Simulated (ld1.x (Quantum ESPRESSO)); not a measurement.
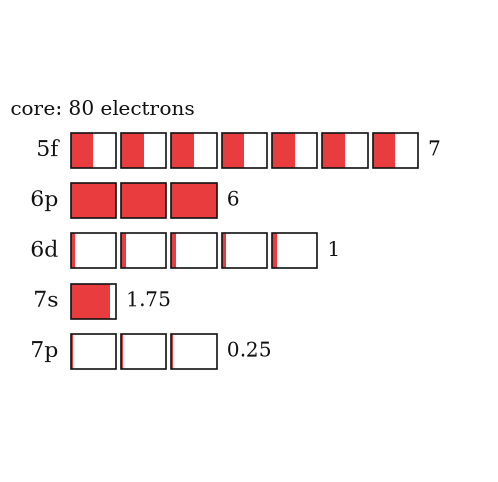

*The valence shells of the reference configuration: a box for each of the 2l + 1 orbitals, shaded by the share of the shell that is filled, with the electron count at the right. The shells are those of the unaltered input.*

Pseudopotential generation, with input and output: Cm

System: curium (Cm, Z = 96), core [Xe] 4f14 5d10 6s2, reference valence 5f7 6p6 6d1 7s1.75 7p0.25, valence charge 16. (This line and the method describe the unaltered input from which the odd one was made.)
Method: TM potential, PBE, scalar-relativistic, made with ld1.x (Quantum ESPRESSO) 7.5.

## Input
```
 &input
   title='Cm', zed=96., rel=1, dft='PBE', iswitch=3, isic=1,
   config='[Rn] 5f7 6d1 7s1.75 7p0.25',
   nld=4, rlderiv=3.60, eminld=-4.0, emaxld=5.0, deld=0.02
 /
 &inputp
   pseudotype=2, tm=.true., lloc=0,
   nlcc=.true., rcore=1.00,
   file_pseudopw='Cm.UPF', file_wfcaegen='ae.wfc', file_wfcncgen='nc.wfc', file_beta='beta', file_chi='chi'
 /
4
6P  2  1   6.00   0.00  1.75  1.75  0.0
6D  3  2   1.00   0.00  3.30  3.30  0.0
5F  4  3   7.00   0.00  1.55  1.55  0.0
7S  1  0   1.75   0.00  3.15  3.15  0.0
 &test
   configts(1)='5f7 6p6 6d1 7s1.75 7p0.25'
 /
```

Hardware: 1 CPU thread, shared host.

Launched with:
```bash
ld1.x < Cm.in > Cm.out
```

## The program's output
```
     Program LD1 v.7.5

 %%%%%%%%%%%%%%%%%%%%%%%%%%%%%%%%%%%%%%%%%%%%%%%%%%%%%%%%%%%%%%%%%%%%%%%%%%%%%%
     Error in routine ld1_readin (1):
     SIC available with all-electron only
 %%%%%%%%%%%%%%%%%%%%%%%%%%%%%%%%%%%%%%%%%%%%%%%%%%%%%%%%%%%%%%%%%%%%%%%%%%%%%%

     stopping ...
```

## What the run reported

```tsv
quantity	value
outcome	refused by the program
```

## Diagnosis

This input holds a deliberate fault: self-interaction correction asked for in a generation. The generator stopped with the message “ld1_readin: SIC available with all-electron only”.

Timing: the run behind this lasted 0.01 s of wall time on one thread (processor not recorded).
